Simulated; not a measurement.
# Minibands of GaN/AlN superlattices, part 3 of 4

Wanted: band edges and complex bands along the stacking of GaN/AlN. The crystals are GaN zinc blende(111) and AlN zinc blende(111), on a common net of side 3.111 Å (-3.3 % and +0.0 % against typed lattice constants near PBE's). Layer spacings come from each crystal relaxed along the normal on that net, and the joins take the mean spacing. The stacks are then relaxed. The first steps treat the bulk crystals alone. LDA has lattice constants of its own, so the true strain differs.

LDA DFT, plane waves, PAW files (the session's first sound run).

So far, gap on path (eV): step 3 (band edges, strain -0.0331, crystal GaN zinc blende(111)) 2.03; step 5 (band edges, strain -0.0001, crystal AlN zinc blende(111)) 3.14.

### 7. Band edges of the superlattice, atomic layers of each crystal 2×4, k-mesh 12×12×4

The band edges of this cell are searched, off the mesh as well. The next step's energy window follows from its gap.

Contents of input.yaml:

```yaml
crystal:
  lattice:
    - [3.111, 0.0, 0.0]
    - [-1.5555, 2.6942050312, 0.0]
    - [0.0, 0.0, 7.5770886828]
  atoms:
    - { symbol: "N", position: [0.0, 0.0, -0.0034362615] }
    - { symbol: Ga, position: [0.3333333333, 0.6666666667, 0.0855055791] }
    - { symbol: "N", position: [0.3333333333, 0.6666666667, 0.3413789465] }
    - { symbol: Al, position: [0.6666666667, 0.3333333333, 0.4203664254] }
    - { symbol: "N", position: [0.6666666667, 0.3333333333, 0.6690177844] }
    - { symbol: Al, position: [0.0, 0.0, 0.7493283564] }
kpoints:
  mp_grid: { grid: [12, 12, 4] }
  band_path: { path: [VBM, CBM], npoints: 24 }
scf:
  occupations: { method: fixed }
  max_iter: 120
hamiltonian:
  xc: lda
output:
  eigenvalues: true
  write_potential: true
  write_density: true
  volumetric_format: npy
  elf: true
```

On the command line:

```console
$ dft run input.yaml --threads 4 --pin off --max-ram 8192MiB --backend cpu --events-out ev --progress --plain --runs-dir out
```

Numbers of over 12 decimals in the logs are rounded to 6 here.

The program printed:

```text
[...]
Crystal: 6 atoms, lattice volume = 63.509 Å³
Basis set: ecut = 420 eV, 1249 PW (Γ)
Bands: 23, of which v1, the nominal top of the filled ones, is band 17 counted from 1 (16 counted from 0)
Symmetry: 6 space group operations
[...]
k-points: 69 of 576 (time reversal used)
[...]
SCF iter   1: F=—  HF=-5861.705583 eV  |F-HF|=—  |Δ(HF+E_count)|=         —  Δρ=1.04e-2  dr2=7.96e-2  ethr=1.77e-3  ⟨swp⟩=4.7  Hψ=6548  notcnv=0  defer=264
[...]
SCF iter   8: F=-5861.681300 eV  HF=-5861.681300 eV  |F-HF|=8.42e-10  |Δ(HF+E_count)|=   3.21e-8  Δρ=6.81e-6  dr2=1.64e-8  ethr=2.94e-10  ⟨swp⟩=7.5  Hψ=5963  notcnv=0
SCF 1 converged in 8 iterations: F = -5861.681300 eV  dr2 = 1.64e-8
[...]
SCF converged after 8 iterations
Free energy (F): -5861.681300 eV
[...]
Internal energy: -5861.681300 eV  (E = F + TS)
E sigma→0 (E₀):  -5861.681300 eV
Fermi energy:    8.030477 eV
[...]
--- Band table (eV; the first three rows and the last of 69) ---
  k-point 0: bands = [... 13 lower, 7.2537, 7.8400, 8.0305, 8.0305, 11.2101, 13.7412, 14.3413, 17.2874, ... 2 higher]
  k-point 1: bands = [... 13 lower, 7.2956, 7.2956, 8.0134, 8.0134, 11.6937, 13.4580, 14.3689, 17.2093, ... 2 higher]
  k-point 2: bands = [... 13 lower, 7.3319, 7.3319, 7.9949, 7.9949, 12.3446, 12.9690, 14.3856, 17.1575, ... 2 higher]
  k-point 68: bands = [... 13 lower, 4.7460, 5.7800, 5.8516, 5.9261, 13.9950, 14.3614, 14.3655, 16.0822, ... 2 higher]
```

Run time: 12 s. Hardware: 4 threads of Arm Neoverse N1, shared host; peak memory 0.43 GiB.

This step gave:

```yaml
gap_on_the_k_mesh: 3.044 eV
gap_on_path: 3.044 eV, by band count; negative where bands overlap
```

The electronic bands at the labelled points (eV, zero at the Fermi level (highest filled level under fixed occupations); v1 is the highest filled band, c1 the lowest empty one):

```
point     v4     v3     v2     v1    c1    c2    c3    c4
  VBM  -0.78  -0.19   0.00   0.00  3.18  5.71  6.31  9.26
  CBM  -2.16  -1.94  -1.41  -1.22  3.04  6.44  6.66  7.14
```

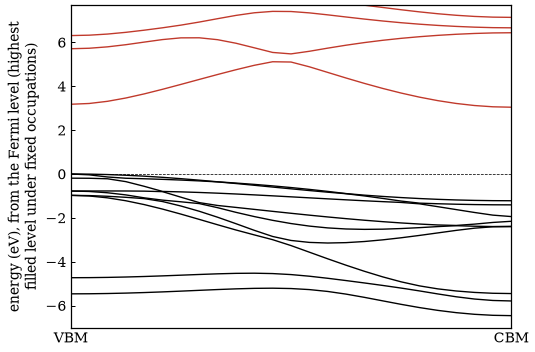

Electronic bands along the path; lines of filled and empty bands in two colours.

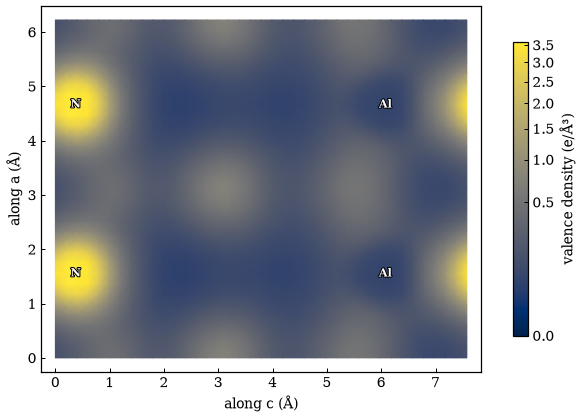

Valence density in the ca plane at fractional y = 0.000, with atoms of N and Al within 0.2 Å of it. It is the smooth field of the valence electrons, not physical close to the nuclei. The map starts off the cell's origin, so that atoms lie inside it. The colour scale is stretched toward low values.

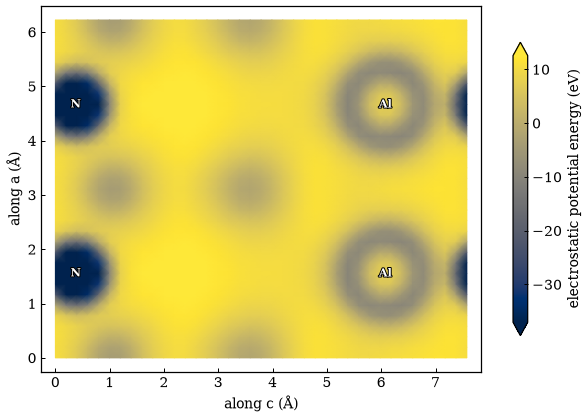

Electrostatic potential energy in the ca plane at fractional y = 0.000, with atoms of N and Al within 0.2 Å of it. With pseudopotentials it is smooth inside the atoms' cores, unlike the true potential. The map starts off the cell's origin, so that atoms lie inside it.

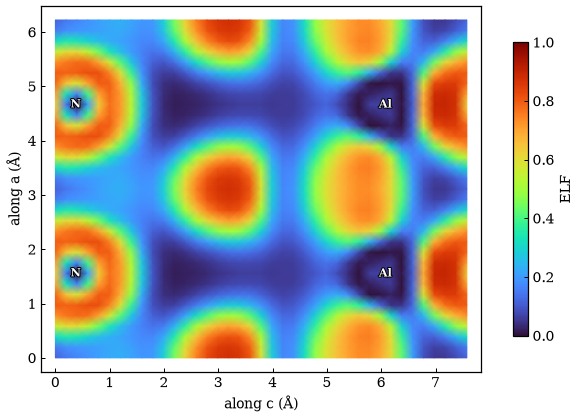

ELF in the ca plane at fractional y = 0.000, with atoms of N and Al within 0.2 Å of it. It is the smooth field of the valence electrons, not physical close to the nuclei. The map starts off the cell's origin, so that atoms lie inside it.

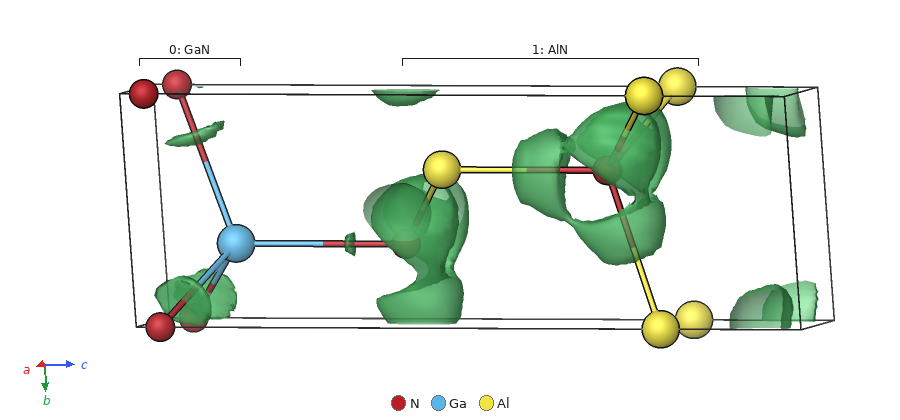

Surface of ELF = 0.82. Bonds to atoms that aren't drawn are left out.

The searched edges give 3.04 eV, as on the mesh.

### 8. Minibands and complex bands along the stacking, atomic layers of each crystal 2×4, k-mesh 12×12×4

This step: LDA DFT, plane waves, PAW files; complex bands by layer matching along the plane's normal.

The whole cell is now the period, so open channels are minibands and Im kz is the decay through the stack.

Edit input.yaml of step 7 so:

```diff
@@ -14,3 +14,2 @@
   mp_grid: { grid: [12, 12, 4] }
-  band_path: { path: [VBM, CBM], npoints: 24 }
 scf:
@@ -22,5 +21,6 @@
   eigenvalues: true
-  write_potential: true
-  write_density: true
-  volumetric_format: npy
-  elf: true
+  transmission:
+    leads: [[0, 0]]
+    kpoints: [[0.0, 0.0], [0.0, -0.5]]
+    e_range: [-1.5, 4.54]
+    de: 0.09
```

The program printed:

```text
[...]
Crystal: 6 atoms, lattice volume = 63.509 Å³
Basis set: ecut = 420 eV, 1249 PW (Γ)
Bands: 23, of which v1, the nominal top of the filled ones, is band 17 counted from 1 (16 counted from 0)
Symmetry: 6 space group operations
[...]
k-points: 69 of 576 (time reversal used)
[...]
SCF iter   1: F=—  HF=-5861.705583 eV  |F-HF|=—  |Δ(HF+E_count)|=         —  Δρ=1.04e-2  dr2=7.96e-2  ethr=1.77e-3  ⟨swp⟩=4.7  Hψ=6548  notcnv=0  defer=264
[...]
SCF iter   8: F=-5861.681300 eV  HF=-5861.681300 eV  |F-HF|=8.42e-10  |Δ(HF+E_count)|=   3.21e-8  Δρ=6.81e-6  dr2=1.64e-8  ethr=2.94e-10  ⟨swp⟩=7.5  Hψ=5963  notcnv=0
SCF 1 converged in 8 iterations: F = -5861.681300 eV  dr2 = 1.64e-8
[...]
transmission: 10 of 20 steps passed
transmission: 20 of 20 steps passed
SCF converged after 8 iterations
Free energy (F): -5861.681300 eV
[...]
Internal energy: -5861.681300 eV  (E = F + TS)
E sigma→0 (E₀):  -5861.681300 eV
Fermi energy:    8.030477 eV
[...]
--- Band table (eV; the first three rows and the last of 69) ---
  k-point 0: bands = [... 13 lower, 7.2537, 7.8400, 8.0305, 8.0305, 11.2101, 13.7412, 14.3413, 17.2874, ... 2 higher]
  k-point 1: bands = [... 13 lower, 7.2956, 7.2956, 8.0134, 8.0134, 11.6937, 13.4580, 14.3689, 17.2093, ... 2 higher]
  k-point 2: bands = [... 13 lower, 7.3319, 7.3319, 7.9949, 7.9949, 12.3446, 12.9690, 14.3856, 17.1575, ... 2 higher]
  k-point 68: bands = [... 13 lower, 4.7460, 5.7800, 5.8516, 5.9261, 13.9950, 14.3614, 14.3655, 16.0822, ... 2 higher]
--- Transmission ---
  basis      : 73 plane waves across, 10 finite elements along
  points     : 2, as listed
  energies   : 68 from -1.500000 to 4.530000 eV about the Fermi level, 0.090000 eV apart; the leads are filled to 1.522241 eV, and channels, transmission and decay are at 1.560000 eV
  crystal 0  : N3Al2Ga1, at the sites [0, 0], period 7.5771 Å: whole cells are its period
    offset         : up to 0.0000 Å between an atom of the period and one for which it stands
    channels       : 0.000000e0 a spin
    conductance    : none, the energies end too early or step too widely for 300 K: set another output.transmission.e_range or a lower de, or, where they end at an eighth of basis.ecutwfc, a higher one
    slowest decay  : 0.2310 /Å at (0.0000, 0.0000)
```

It took 8.3 s on 4 threads; peak memory 0.42 GiB; 31 s of CPU time.

Numbers from this step:

* decay constant at the filling level, zone centre: 0.2310 Å⁻¹
* decay constant at the filling level, slowest listed point: 0.231 Å⁻¹

Lower lead, k parallel (0, 0); values up to 1.5 1/Å, a degenerate pair printed once or twice; energies at which all values exceed this have no row. Table of Im kz of the slowest decaying states by energy, zero at the highest filled level on the SCF mesh:

```
energy (eV)  decay 1 (Å⁻¹)  decay 2 (Å⁻¹)  decay 3 (Å⁻¹)  decay 4 (Å⁻¹)
      -0.96          0.116              -              -              -
       0.03          0.111          0.230           1.43              -
       1.02          0.219          0.745           1.36           1.47
       2.01          0.223          0.858           1.28           1.40
       3.00          0.110          0.902           1.22           1.33
       3.99          0.911           1.17           1.25           1.35
```

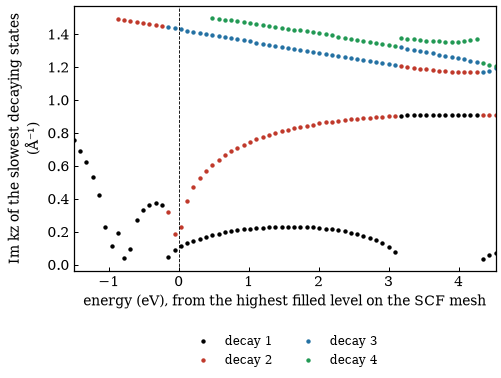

Im kz of the slowest decaying states, plotted against energy.

Lower lead, k parallel (0, -0.5); values up to 1.5 1/Å, a degenerate pair printed once or twice; energies at which all values exceed this have no row. Table of Im kz of the slowest decaying states by energy, zero at the highest filled level on the SCF mesh:

```csv
energy (eV),decay 1 (Å⁻¹),decay 2 (Å⁻¹),decay 3 (Å⁻¹),decay 4 (Å⁻¹)
-1.500,0.275,1.34,-,-
-0.960,0.322,1.27,-,-
-0.510,0.196,0.328,0.345,1.22
0.030,0.288,0.357,0.480,1.16
0.480,0.335,0.357,0.555,1.11
1.020,0.345,0.372,0.616,1.05
1.470,0.324,0.391,0.650,0.996
2.010,0.282,0.404,0.680,0.934
2.460,0.225,0.407,0.696,0.881
3.000,0.0660,0.402,0.707,0.818
3.540,0.388,0.712,0.755,-
3.990,0.368,0.702,0.711,-
4.530,0.0298,0.334,0.640,0.705
```

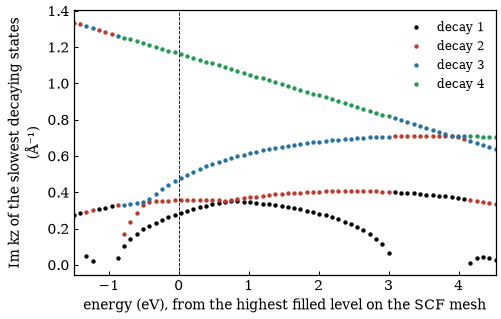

Im kz of the slowest decaying states against energy.

At the listed wavevectors the last open channel is at -0.24 eV and the next at +3.09 eV on the grid. At +1.56 eV, the grid energy nearest the filling level (the middle of the gap on the SCF mesh), the slowest state at the listed wavevectors decays with κ = 0.231 Å⁻¹, its amplitude falling by e over 4.3 Å.

### 9. Relaxation, stack GaN 4 / AlN 2, atomic layers of each crystal 4×2

This step: LDA DFT, plane waves, PAW files.

System of this step: GaN (4) / AlN (2). The cell holds 6 atoms: 3 N, 2 Ga and 1 Al. Cell: a = 3.111 Å, b = 3.111 Å, c = 7.669 Å, α = 90.0°, β = 90.0°, γ = 120.0°. Regions: 0: GaN, 4 atoms (2 N and 2 Ga); 1: AlN, 2 atoms (1 N and 1 Al). The structure's axis is c.

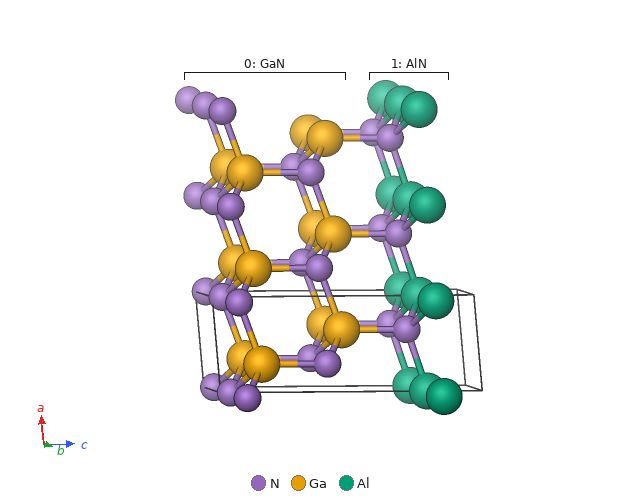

The cell of this step (nitrogen purple, gallium orange, aluminium teal). Bonds to atoms that aren't drawn are left out. 3×2×1 cells are drawn. Some periodic images of atoms are drawn too.

The stack is relaxed at a fixed cell, since the spacings at the joins were only estimated. The total length stays as laid.

Contents of input.yaml:

```yaml
crystal:
  lattice:
    - [3.111, 0.0, 0.0]
    - [-1.5555, 2.6942050312, 0.0]
    - [0.0, 0.0, 7.6694233062]
  atoms:
    - { symbol: "N", position: [0.0, 0.0, 0.0] }
    - { symbol: Ga, position: [0.3333333333, 0.6666666667, 0.0863348642] }
    - { symbol: "N", position: [0.3333333333, 0.6666666667, 0.3373464392] }
    - { symbol: Ga, position: [0.6666666667, 0.3333333333, 0.4236813035] }
    - { symbol: "N", position: [0.6666666667, 0.3333333333, 0.6719833161] }
    - { symbol: Al, position: [0.0, 0.0, 0.7516979873] }
kpoints:
  mp_grid: { grid: [12, 12, 4] }
scf:
  occupations: { method: fixed }
  max_iter: 120
hamiltonian:
  xc: lda
output:
  eigenvalues: false
  forces: true
relax:
  f_tol: 0.02
  max_steps: 40
```

The program printed:

```text
[...]
Crystal: 6 atoms, lattice volume = 64.283 Å³
Basis set: ecut = 420 eV, 1249 PW (Γ)
Bands: 28, of which v1, the nominal top of the filled ones, is band 22 counted from 1 (21 counted from 0)
Symmetry: 6 space group operations
[...]
k-points: 69 of 576 (time reversal used)
[...]
SCF iter   1: F=—  HF=-9053.962893 eV  |F-HF|=—  |Δ(HF+E_count)|=         —  Δρ=1.16e-2  dr2=9.00e-2  ethr=1.77e-3  ⟨swp⟩=4.8  Hψ=7116  notcnv=0  defer=270
[...]
SCF iter   6: F=-9053.935512 eV  HF=-9053.935512 eV  |F-HF|=4.03e-7  |Δ(HF+E_count)|=   5.07e-6  Δρ=2.30e-5  dr2=4.38e-7  ethr=2.27e-8  ⟨swp⟩=4.0  Hψ=6599  notcnv=0
SCF 1 converged in 6 iterations: F = -9053.935512 eV  dr2 = 4.38e-7
[...]
relax step   1: F+E_penalty+E_count = -9053.93551158 eV  Δ(F+E_penalty+E_count) = +0.000e0 eV  max|allowed force component| = 6.619e-1 eV/Å  Δτ_max = 0.0000 Å  (6 SCF iters, dr2 threshold 1.00e-5 eV, accepted)
[...]
SCF iter   4: F=-9053.948786 eV  HF=-9053.948789 eV  |F-HF|=3.48e-6  |Δ(HF+E_count)|=   9.45e-6  Δρ=6.54e-5  dr2=4.80e-6  ethr=6.22e-8  ⟨swp⟩=4.0  Hψ=6538  notcnv=0
SCF 2 converged in 4 iterations: F = -9053.948786 eV  dr2 = 4.80e-6
relax step   2: F+E_penalty+E_count = -9053.94878551 eV  Δ(F+E_penalty+E_count) = -1.327e-2 eV  max|allowed force component| = 3.166e-1 eV/Å  Δτ_max = 0.0153 Å  (4 SCF iters, dr2 threshold 2.74e-5 eV, accepted)
SCF iter   1: F=—  HF=-9053.954165 eV  |F-HF|=—  |Δ(HF+E_count)|=         —  Δρ=1.71e-3  dr2=2.97e-3  ethr=6.02e-5  ⟨swp⟩=3.1  Hψ=4659  notcnv=0  defer=138
[...]
SCF iter   5: F=-9053.953247 eV  HF=-9053.953250 eV  |F-HF|=2.73e-6  |Δ(HF+E_count)|=   1.77e-6  Δρ=4.40e-5  dr2=1.58e-6  ethr=1.42e-8  ⟨swp⟩=4.0  Hψ=6548  notcnv=0
SCF 3 converged in 5 iterations: F = -9053.953247 eV  dr2 = 1.58e-6
relax step   3: F+E_penalty+E_count = -9053.95324688 eV  Δ(F+E_penalty+E_count) = -4.461e-3 eV  max|allowed force component| = 1.381e-2 eV/Å  Δτ_max = 0.0134 Å  (5 SCF iters, dr2 threshold 6.26e-6 eV, accepted)
[...]
SCF iter   4: F=-9053.953249 eV  HF=-9053.953249 eV  |F-HF|=4.72e-8  |Δ(HF+E_count)|=   5.37e-8  Δρ=6.85e-6  dr2=5.23e-8  ethr=2.27e-10  ⟨swp⟩=4.0  Hψ=6043  notcnv=0
SCF 4 converged in 4 iterations: F = -9053.953249 eV  dr2 = 5.23e-8
relax step   4: F+E_penalty+E_count = -9053.95324855 eV  Δ(F+E_penalty+E_count) = -1.669e-6 eV  max|allowed force component| = 1.444e-2 eV/Å  Δτ_max = 0.0000 Å  (4 SCF iters, accepted)
SCF converged after 4 iterations
Free energy (F): -9053.953249 eV
[...]
Internal energy: -9053.953249 eV  (E = F + TS)
E sigma→0 (E₀):  -9053.953249 eV
Fermi energy:    9.124073 eV
[...]
--- Forces (eV/Å), atoms counted from 1 ---
  atom   1  N      0.00000000    -0.00000000     0.00859164
  atom   2  Ga     0.00000000     0.00000000    -0.00669531
  atom   3  N      0.00000000    -0.00000000     0.00371920
  atom   4  Ga     0.00000000     0.00000000    -0.00409787
  atom   5  N      0.00000000    -0.00000000     0.01291332
  atom   6  Al     0.00000000     0.00000000    -0.01444338
  max |Σ_I F_I| component: 1.24e-5 eV/Å
--- Relaxed structure (4 steps of the walk, 4 accepted, 0 SCFs on fresh bases) ---
  F+E_penalty+E_count = -9053.95324855 eV   max|allowed force component| = 1.444e-2 eV/Å
  atoms:
    - { symbol: N, position: [-7.495799069302284e-19, 0, -0.00237179] }
    - { symbol: Ga, position: [0.333333, 0.666667, 0.085122] }
    - { symbol: N, position: [0.333333, 0.666667, 0.336188] }
    - { symbol: Ga, position: [0.666667, 0.333333, 0.422929] }
    - { symbol: N, position: [0.666667, 0.333333, 0.675724] }
    - { symbol: Al, position: [5.544102925311917e-19, 0, 0.753452] }
[...]
```

Elapsed: 13 s, on 4 threads; peak memory 0.4 GiB; 49 s of CPU time.

Relaxation path:

```
step  energy less that of the first step (eV)  largest force component (eV/Å)
   1                                   0.0000                          0.6619
   2                                  -0.0133                          0.3166
   3                                  -0.0177                          0.0138
   4                                  -0.0177                          0.0144
```

Forces are held to the 6 operations that the run works with; a distortion that breaks them can't arise in this run.

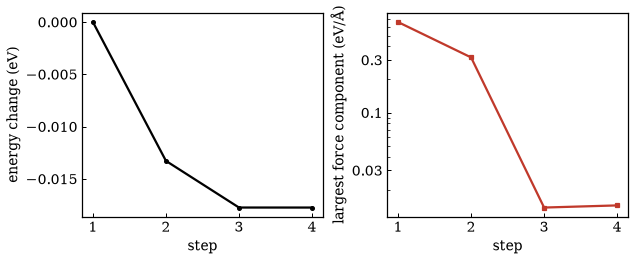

Energy and largest force along the relaxation.

The atoms that moved most (Å):

| atom | dx | dy | dz | length |
| --- | --- | --- | --- | --- |
| N5 | 0.000 | 0.000 | 0.029 | 0.029 |
| N1 | 0.000 | 0.000 | -0.018 | 0.018 |
| Al6 | 0.000 | 0.000 | 0.013 | 0.013 |
| Ga2 | 0.000 | 0.000 | -0.009 | 0.009 |
| N3 | 0.000 | 0.000 | -0.009 | 0.009 |
| Ga4 | 0.000 | 0.000 | -0.006 | 0.006 |

The relaxed structure:

```xyz
6
Lattice="3.1110 0.0000 0.0000 -1.5555 2.6942 0.0000 0.0000 0.0000 7.6694" Properties=species:S:1:pos:R:3 pbc="T T T"
N     0.0000    0.0000   -0.0182
Ga    0.0000    1.7961    0.6528
N     0.0000    1.7961    2.5784
Ga    1.5555    0.8981    3.2436
N     1.5555    0.8981    5.1824
Al    0.0000    0.0000    5.7785
```

Numbers from this step:

```
free energy  : -9053.9532 eV
Fermi energy : 9.124 eV
```

The largest force component on a free atom ends at 0.014 eV/Å.

(Part 3 of 4 ends here.)

[Logs are printed without paths, hosts, clocks, repeated set-up lines and the standing remarks that a program may print on its own settings, such as how far it seeks lower states.]

[Hosts, paths, dates, database ids (printed as entryN), source tags and the programs' standing remarks are cut or masked in the printed files.]
